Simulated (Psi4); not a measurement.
# Energy and gradient calculation, with input and output: SiH₃Br

- system: SiH₃Br
- method: HF/3-21G, RHF (Psi4 1.11)

The geometry comes from this level: GFN2-xTB.

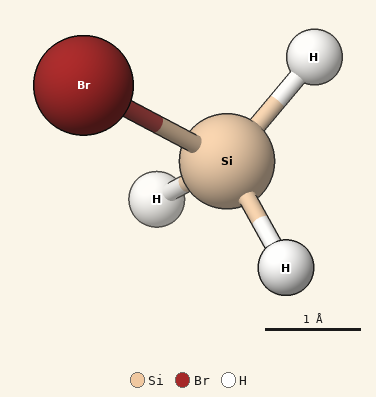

Figure 1. The structure (ball-and-stick view, seen at a tilt).

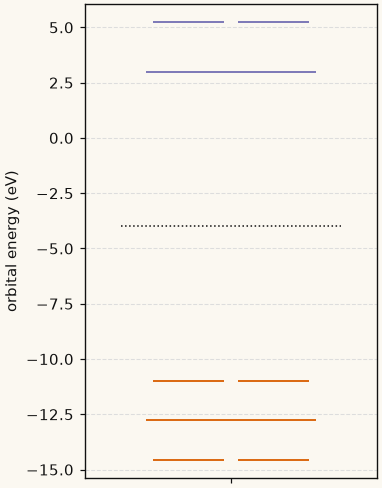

Figure 2. Orbital energies near the frontier; the dotted line parts filled from empty levels, and levels within 0.02 eV of each other stand side by side. Highest filled −10.97 eV, lowest empty 3.00 eV, 13.97 eV apart.

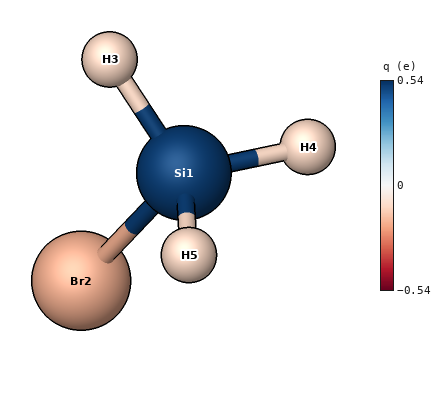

Figure 3. Löwdin charges, as the colour of each atom (ball-and-stick view, seen at a tilt; atoms are numbered from 1 in the order of the input). By element: Si +0.51, Br −0.19 and H −0.11 e.

The input and output of the run follow.

The input (job.in)
```
memory 1600 MB

molecule m {
  0 1
  Si
  Br 1 R2
  H 1 R3 2 A3
  H 1 R4 3 A4 2 D4
  H 1 R5 4 A5 3 D5

  R2 = 2.210396
  R3 = 1.453598
  A3 = 105.55095
  R4 = 1.45351
  A4 = 113.03313
  D4 = 114.95651
  R5 = 1.453458
  A5 = 113.04727
  D5 = -130.02974
  symmetry c1
  no_reorient
  no_com
}

set globals {
  reference     rhf
  puream        true
  e_convergence 1e-09
  d_convergence 1e-08
  scf_type      pk
}

result, w = gradient('hf/3-21G', return_wfn=True)
oeprop(w, 'MAYER_INDICES', 'WIBERG_LOWDIN_INDICES', 'LOWDIN_CHARGES', title='HF')
```

Launch command:
```bash
psi4 job.in job.out -n 1
```

The program's output
```
Psi4 1.11 release

gradient() will perform analytic gradient computation.

   => Loading Basis Set <=

    Name: 3-21G
    Role: ORBITAL
    Keyword: BASIS

         ---------------------------------------------------------
                                   SCF
                              RHF Reference
                        1 Threads,   1525 MiB Core
         ---------------------------------------------------------

  ==> Geometry <==

    Molecular point group: c1
    Full point group: C1

    Geometry (in Angstrom), charge = 0, multiplicity = 1:

       Center              X                  Y                   Z               Mass
    ------------   -----------------  -----------------  -----------------  -----------------
         SI           0.000006726753    -0.000012779631    -1.576240483119    27.976926534650
         BR           0.000006726753    -0.000012779631     0.634155516881    78.918337600000
         H            0.000006726753     1.400372532424    -1.965943092018     1.007825032230
         H           -1.212730483823    -0.699208818247    -1.967500853931     1.007825032230
         H            1.212010282002    -0.699808238743    -1.968508064286     1.007825032230

  Running in c1 symmetry.

  Rotational constants: A =      2.84500  B =      0.14544  C =      0.14544 [cm^-1]
  Rotational constants: A =  85290.88091  B =   4360.05229  C =   4360.03609 [MHz]
  Nuclear repulsion =  152.061522797583905

  Charge       = 0
  Multiplicity = 1
  Electrons    = 52
  Nalpha       = 26
  Nbeta        = 26

  ==> Algorithm <==

  SCF Algorithm Type is PK.
  DIIS enabled.
  MOM disabled.
  Fractional occupation disabled.
  Guess Type is SAD.
  Energy threshold   = 1.00e-09
  Density threshold  = 1.00e-08
  Integral threshold = 1.00e-12

  ==> Primary Basis <==

  Basis Set: 3-21G
    Blend: 3-21G
    Number of shells: 23
    Number of basis functions: 41
    Number of Cartesian functions: 42
    Spherical Harmonics?: true
    Max angular momentum: 2

  ==> Integral Setup <==

  Using in-core PK algorithm.
   Calculation information:
      Number of atoms:                   5
      Number of AO shells:              23
      Number of primitives:             48
      Number of atomic orbitals:        42
      Number of basis functions:        41

      Integral cutoff                 1.00e-12
      Number of threads:                 1

  Performing in-core PK
  Using 742182 doubles for integral storage.
  We computed 32637 shell quartets total.
  Whereas there are 38226 unique shell quartets.

  ==> DiskJK: Disk-Based J/K Matrices <==

    J tasked:                  Yes
    K tasked:                  Yes
    wK tasked:                  No
    Memory [MiB]:             1144
    Schwarz Cutoff:          1E-12

  Minimum eigenvalue in the overlap matrix is 2.1665089474E-02.
  Reciprocal condition number of the overlap matrix is 6.2234557591E-03.
    Using symmetric orthogonalization.

  ==> Pre-Iterations <==

  SCF Guess: Superposition of Atomic Densities via on-the-fly atomic UHF (no occupation information).

   -------------------------
    Irrep   Nso     Nmo
   -------------------------
     A         41      41
   -------------------------
    Total      41      41
   -------------------------

  ==> Iterations <==

                        Total Energy        Delta E     RMS |[F,P]|

   @RHF iter SAD: -2847.36418680215775   -2.84736e+03   0.00000e+00
   @RHF iter   1: -2849.12122736649508   -1.75704e+00   9.05976e-03 DIIS/ADIIS
   @RHF iter   2: -2849.18888802465926   -6.76607e-02   2.17477e-03 DIIS/ADIIS
   @RHF iter   3: -2849.19419105741190   -5.30303e-03   2.42488e-04 DIIS/ADIIS
   @RHF iter   4: -2849.19430986848874   -1.18811e-04   4.68858e-05 DIIS
   @RHF iter   5: -2849.19431630210511   -6.43362e-06   5.26750e-06 DIIS
   @RHF iter   6: -2849.19431635704814   -5.49430e-08   6.18129e-07 DIIS
   @RHF iter   7: -2849.19431635786350   -8.15362e-10   1.01363e-07 DIIS
   @RHF iter   8: -2849.19431635788806   -2.45564e-11   1.74766e-08 DIIS
   @RHF iter   9: -2849.19431635789078   -2.72848e-12   2.92660e-09 DIIS
  Energy and wave function converged.

  ==> Post-Iterations <==

    Orbital Energies [Eh]
    ---------------------

    Doubly Occupied:

       1A   -486.755817     2A    -68.336460     3A    -64.765133
       4A    -57.953004     5A    -57.951594     6A    -57.951594
       7A     -9.761919     8A     -7.342635     9A     -7.333928
      10A     -7.333926    11A     -6.153817    12A     -4.249946
      13A     -4.248336    14A     -4.248335    15A     -3.070748
      16A     -3.067405    17A     -3.067402    18A     -3.058496
      19A     -3.058496    20A     -1.011816    21A     -0.750048
      22A     -0.535926    23A     -0.535884    24A     -0.469445
      25A     -0.403294    26A     -0.403267

    Virtual:

      27A      0.110245    28A      0.192781    29A      0.192904
      30A      0.255457    31A      0.427236    32A      0.453282
      33A      0.453297    34A      0.480137    35A      0.850702
      36A      0.879845    37A      0.879922    38A      1.096300
      39A      1.316084    40A      1.339496    41A      1.339566

    Final Occupation by Irrep:
              A
    DOCC [    26 ]
    NA   [    26 ]
    NB   [    26 ]

  @RHF Final Energy: -2849.19431635789078

   => Energetics <=

    Nuclear Repulsion Energy =            152.0615227975839048
    One-Electron Energy =               -4274.8743327101310570
    Two-Electron Energy =                1273.6184935546564247
    Total Energy =                      -2849.1943163578907843

Computation Completed

Properties will be evaluated at   0.000000,   0.000000,   0.000000 [a0]

Properties computed using the SCF density matrix

 Multipole Moments:

 ------------------------------------------------------------------------------------
     Multipole            Electronic (a.u.)      Nuclear  (a.u.)        Total (a.u.)
 ------------------------------------------------------------------------------------

 L = 1.  Multiply by 2.5417464519 to convert [e a0] to [Debye]
 Dipole X            :          0.0010694           -0.0007254            0.0003440
 Dipole Y            :         -0.0020103            0.0013781           -0.0006321
 Dipole Z            :          9.8614785          -10.9110437           -1.0495652
 Magnitude           :                                                    1.0495655

 ------------------------------------------------------------------------------------

	total time  =          0 seconds =       0.00 minutes

         ------------------------------------------------------------
                                   SCF GRAD
         ------------------------------------------------------------

  ==> Geometry <==

    Molecular point group: c1
    Full point group: C1

    Geometry (in Angstrom), charge = 0, multiplicity = 1:

       Center              X                  Y                   Z               Mass
    ------------   -----------------  -----------------  -----------------  -----------------
         SI           0.000006726753    -0.000012779631    -1.576240483119    27.976926534650
         BR           0.000006726753    -0.000012779631     0.634155516881    78.918337600000
         H            0.000006726753     1.400372532424    -1.965943092018     1.007825032230
         H           -1.212730483823    -0.699208818247    -1.967500853931     1.007825032230
         H            1.212010282002    -0.699808238743    -1.968508064286     1.007825032230

  Nuclear repulsion =  152.061522797583905

  ==> Basis Set <==

  Basis Set: 3-21G
    Blend: 3-21G
    Number of shells: 23
    Number of basis functions: 41
    Number of Cartesian functions: 42
    Spherical Harmonics?: true
    Max angular momentum: 2

  ==> DirectJKGrad: Integral-Direct SCF Gradients <==

    Gradient:                    1
    J tasked:                  Yes
    K tasked:                  Yes
    wK tasked:                  No
    Integrals threads:           1
    Schwarz Cutoff:          1E-12

  -Total Gradient:
     Atom            X                  Y                   Z
    ------   -----------------  -----------------  -----------------
       1        0.000052429182    -0.000109475474     0.017805119475
       2       -0.000024456015     0.000056131656    -0.044623431734
       3       -0.000009953389    -0.007346057755     0.008975421488
       4        0.006388761900     0.003697549859     0.008933871399
       5       -0.006406781678     0.003701851713     0.008909019417

	total time  =          0 seconds =       0.00 minutes

Properties will be evaluated at   0.000000,   0.000000,   0.000000 [a0]

Properties computed using the HF density matrix

  Lowdin Charges: (a.u.)
   Center  Symbol    Alpha    Beta     Spin     Total
       1    SI     6.74487  6.74487  0.00000  0.51026
       2    BR    17.59308 17.59308  0.00000 -0.18617
       3     H     0.55402  0.55402  0.00000 -0.10804
       4     H     0.55402  0.55402  0.00000 -0.10803
       5     H     0.55401  0.55401  0.00000 -0.10801

  Total alpha = 26.00000, Total beta = 26.00000, Total charge =  0.00000

  Mayer Bond Indices:

  Irrep: 1 Size: 5 x 5

                 1                   2                   3                   4                   5

    1     0.00000000000000     0.85598401674689     0.90374057738693     0.90364503308719     0.90358294319356
    2     0.85598401674689     0.00000000000000     0.01786933035859     0.01793339787418     0.01797580525726
    3     0.90374057738693     0.01786933035859     0.00000000000000     0.01118765927991     0.01119617185199
    4     0.90364503308719     0.01793339787418     0.01118765927991     0.00000000000000     0.01120473493247
    5     0.90358294319356     0.01797580525726     0.01119617185199     0.01120473493247     0.00000000000000

  Atomic Valences:

 #  #
 Irrep: 1
      1:    3.566952570414566
      2:    0.909762550236919
      3:    0.943993738877410
      4:    0.943970825173752
      5:    0.943959655235284

  Wiberg Bond Indices using Orthogonal Lowdin Orbitals:

  Irrep: 1 Size: 5 x 5

                 1                   2                   3                   4                   5

    1     0.00000000000000     1.11019617040318     0.95212987559227     0.95209692931385     0.95207822814367
    2     1.11019617040318     0.00000000000000     0.03383912713955     0.03386615221245     0.03388452866559
    3     0.95212987559227     0.03383912713955     0.00000000000000     0.00687393233966     0.00687740206577
    4     0.95209692931385     0.03386615221245     0.00687393233966     0.00000000000000     0.00688490941416
    5     0.95207822814367     0.03388452866559     0.00687740206577     0.00688490941416     0.00000000000000

  Atomic Valences:

 #  #
 Irrep: 1
      1:    3.966501203452971
      2:    1.211785978420767
      3:    0.999720337137247
      4:    0.999721923280123
      5:    0.999725068289184

    Psi4 run time: 0:00:00.89
```

Results in brief

```tsv
quantity	value
outcome	converged
total energy	−2849.194316 hartree
basis functions	41
largest force	2.295 eV/Å
HOMO	−10.97 eV
LUMO	3.00 eV
dipole moment	2.67 D
hardware	1 thread of Intel Xeon (Sapphire Rapids), 16 GiB of memory available, shared host
wall time	1.9 s
peak memory	0.2 GiB
```
